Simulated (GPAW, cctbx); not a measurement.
## RbYW2: deformation density and structure factors from DFT

Question: by how much does bonding change the X-ray structure factors of RbYW2, and what does a routine refinement make of it?

The cell comes from substitution in a known structure type and wasn't matched to any measured phase. All numbers below are calculated.

### 1. Relax the structure

The density hangs on the geometry, so cell and atoms are relaxed first, with the symmetry held. The cutoff is set higher than for the density because stress converges slowly with plane waves.

Settings: GPAW 26.7.0, PBE, 570 eV, 5×5×2 k-points (along the axes of the calculation cell), Fermi–Dirac width 0.1 eV, BFGS to 0.03 eV/Å.

```text
cell
1.0
     4.225000000    0.000000000    0.000000000
    -2.112500000    3.658957331    0.000000000
     0.000000000    0.000000000   15.928000000
W Y Rb
4 2 2
Direct
0.333333333 0.666666667 0.895500000
0.666666667 0.333333333 0.395500000
0.666666667 0.333333333 0.104500000
0.333333333 0.666666667 0.604500000
0.000000000 0.000000000 0.500000000
0.000000000 0.000000000 0.000000000
0.666666667 0.333333333 0.750000000
0.333333333 0.666666667 0.250000000
```

```console
$ OMP_NUM_THREADS=1 mpirun -n 4 gpaw python run.py > gpaw.log
```

```text
BFGS:    0      -35.317990        0.855412
BFGS:    1      -35.373642        0.819760
BFGS:    2      -35.928392        0.573521
BFGS:    3      -36.206507        0.530119
...
BFGS:   28      -45.957955        0.227796
BFGS:   29      -45.982693        0.059331
BFGS:   30      -45.984942        0.019634
cell  4.7911 4.7911 14.5262  90.00 90.00 120.00
volume 288.772 A^3, largest force 0.022 eV/A, largest stress 0.06 GPa
```

The cell moved far, while the k-mesh and basis were chosen for the start, so the final shape may be somewhat biased.

After 30 steps the volume has changed by +17.3 % and the energy by -10.667 eV; the largest stress left is 0.06 GPa. It took 26 min on 4 cores of Arm Neoverse V1 (shared host), peak memory 1.8 GiB.

Relaxed structure: P6_3/mmc (no. 194), a = 4.7911 Å, b = 4.7911 Å, c = 14.5262 Å, α = 90.00°, β = 90.00°, γ = 120.00°.

| atom | mult. | x | y | z |
| --- | --- | --- | --- | --- |
| W1 | 4 | 1/3 | 2/3 | 0.9946 |
| Y1 | 2 | 0 | 0 | 1/2 |
| Rb1 | 2 | 2/3 | 1/3 | 3/4 |

### 2. The all-electron density

X-rays see the whole electron density, so the PAW density is rebuilt with its core regions. Subtracting spherical free atoms from the same code cancels the cores and leaves the deformation density Δρ, the part due to bonding.

Settings: PBE, 450 eV, 6×6×2 k-points (along the axes of the calculation cell), Fermi–Dirac width 0.1 eV; primitive cell of 8 atoms.

```console
$ OMP_NUM_THREADS=1 mpirun -n 4 gpaw python run.py > gpaw.log
```

```text
|iter:   1|       0s |  -49.100457 | -0.07 |       |
|iter:   2|       3s |  -48.240216 | -1.59 | -1.13 |
|iter:   3|       6s |  -45.749482 | -1.09 | -1.18 |
...
|iter:  10|      29s |  -45.745127c| -5.91 | -3.17 |
|iter:  11|      32s |  -45.745113c| -6.94 | -4.20c|
|iter:  12|      35s |  -45.745114c| -7.67c| -4.77c|
```

```text
grid (48, 48, 144)  electrons 448.000  moved by bonding 2.113 e
deformation density beyond 0.5 A of the nuclei: max 0.094, min -0.132 e/A^3
atom        x       y       z   Voronoi charge  moment
W 1    0.3333  0.6667  0.9946     -0.171       0.00
W 2    0.6667  0.3333  0.4946     -0.171       0.00
W 3    0.6667  0.3333  0.0054     -0.171       0.00
W 4    0.3333  0.6667  0.5054     -0.171       0.00
Y 5    0.0000  0.0000  0.5000      0.046       0.00
Y 6    0.0000  0.0000  0.0000      0.046       0.00
Rb7    0.6667  0.3333  0.7500      0.297       0.00
Rb8    0.3333  0.6667  0.2500      0.297       0.00
mean inner potential of superposed free atoms 15.881 V
total magnetic moment 0.000 muB
```

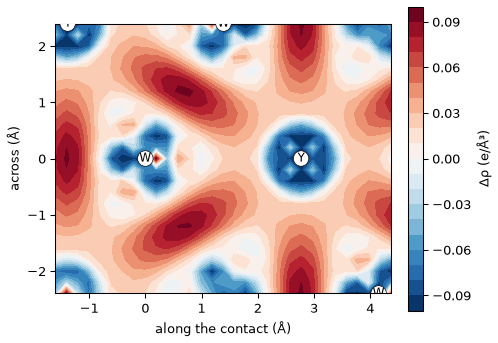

Deformation density in a plane through the shortest contact of the W atom at the origin; red gains electrons, blue loses them.

W gains most (-0.17 e) and Rb loses most (+0.30 e), as electronegativity suggests. Along the shortest contact from the W atom at the map's origin, W–Y at 2.77 Å, Δρ is +0.02 e/Å³ at the midpoint and highest, +0.04, 0.65 Å from W (points within 0.5 Å of a nucleus left out): little piles up between the atoms. At the midpoints of other shortest contacts it is +0.09 (W–W, 2.77 Å) e/Å³. Point values carry grid noise of about 0.01 e/Å³. The run needed 12 iterations, 48 s.

### 3. Structure factors

The Fourier components of Δρ, added to those of the free atoms, give the static X-ray structure factors; the Mott–Bethe relation turns them into the Fourier components V of the potential that fast electrons feel.

```text
static structure factors of the conventional cell: F in electrons, V (Mott-Bethe) in volts
   h  k  l      d  |F| table  |F| free   |F| DFT   change   |V| free  |V| DFT  change %
   0  0  2  7.2631   290.088   289.999   291.296    1.297     7.803    6.718    -13.9
   1  0  0  4.1492   101.059   100.926   101.241    0.315     1.660    1.574     -5.2
   1  0  1  3.9897    48.819    48.848    48.965    0.117     1.653    1.623     -1.8
   0  0  4  3.6316   397.214   397.200   397.758    0.558    10.064    9.947     -1.2
   1  0  2  3.6028    34.630    34.497    34.430   -0.067     0.379    0.365     -3.6
   1  0  3  3.1507    77.239    77.231    77.144   -0.087     2.033    2.047      0.7
   1  0  4  2.7327    93.637    93.558    93.337   -0.221     1.432    1.458      1.8
   0  0  6  2.4210   245.558   245.215   245.837    0.623     4.528    4.470     -1.3
   1  1  0  2.3956   365.935   365.599   364.256   -1.342     7.506    7.628      1.6
   1  0  5  2.3799    13.937    13.994    14.070    0.075     0.612    0.606     -1.1
   1  1  2  2.2750   246.423   246.007   245.035   -0.972     4.380    4.459      1.8
   1  0  6  2.0911    31.460    31.276    31.202   -0.073     0.092    0.087     -5.5
   2  0  0  2.0746    88.967    88.792    88.265   -0.527     1.244    1.280      2.9
   2  0  1  2.0538    40.519    40.547    40.545   -0.002     0.994    0.994      0.0
```

The largest X-ray change is -1.34 e on 110, 0.4 % of |F|. For electrons V goes as (Z − F)/g², so a change of F counts against Z − F, which is small at low angle and wherever the atoms' terms cancel: |V| of 002 moves by -13.9 % (7.80 to 6.72 V) against +0.4 % in |F|. The last three rows still change by up to 0.53 e; the table stops while the angles are still low. The tabulated Hartree–Fock atoms differ from the free DFT atoms by up to 0.42 e, so the choice of reference atom matters too.

### 4. What a spherical-atom refinement makes of it

Routine crystallography fits spherical atoms. To see the bias, intensities are simulated from tabulated atoms plus the DFT change ΔF, so that bonding alone can misfit (17898 reflections of the full sphere, merged to the counts below, to 0.4 Å, 0.5 % proportional noise plus counting noise, assumed isotropic U as listed, Δρ smeared by the mean U) and refined with cctbx over different ranges.

| range | data | R1 | GooF | U W1 (true 0.0043) | U Y1 (true 0.0055) | U Rb1 (true 0.0056) | largest shift (Å) | Δρ max, min (e/Å³) |
| --- | --- | --- | --- | --- | --- | --- | --- | --- |
| all data | 958 | 0.0036 | 0.94 | 0.0043 | 0.0055 | 0.0056 | 0.0000 | 0.45, -0.55 |
| low resolution, d > 0.84 | 125 | 0.0023 | 1.06 | 0.0043 | 0.0054 | 0.0056 | 0.0000 | 0.12, -0.19 |
| high order, d < 0.75 | 786 | 0.0043 | 0.93 | 0.0043 | 0.0055 | 0.0056 | 0.0000 | 0.43, -0.42 |
| occupancies free, d > 0.7 | 204 | 0.0025 | 1.01 | 0.0043 | 0.0054 | 0.0056 | 0.0000 | 0.14, -0.23 |

With all data GooF is 0.94, so at this noise the bonding hardly shows; the top residual peak lies 2.77 Å from Rb and 2.77 Å from Rb. No U is off by more than 3 s.u. at low resolution. With W1 held at 1 and the scale free, the other occupancies refine to Y1 1.000(0.001) and Rb1 1.001(0.001), within three s.u. of full.

### 5. Answer

Bonding moves 2.11 e in the primitive cell of RbYW2 and changes the structure factors of the conventional cell in the table above by at most 1.34 e (110, 0.4 %), and among reflections above 2 % of the strongest by up to 0.6 % (200). The shortest bond, W–Y, has Δρ = +0.02 e/Å³ at its midpoint. With all data GooF is 0.94, so at this noise the bonding hardly shows. Limits: static density, frozen cores, no spin–orbit coupling.

[Outputs are excerpts: Python notices, other lines and further rows are left out; steps that failed or that the build refused (PBEsol, TPSS) are not shown.]

[Logs are printed without paths, hosts, clocks, repeated set-up lines and the standing remarks that a program may print on its own settings, such as how far it seeks lower states.]
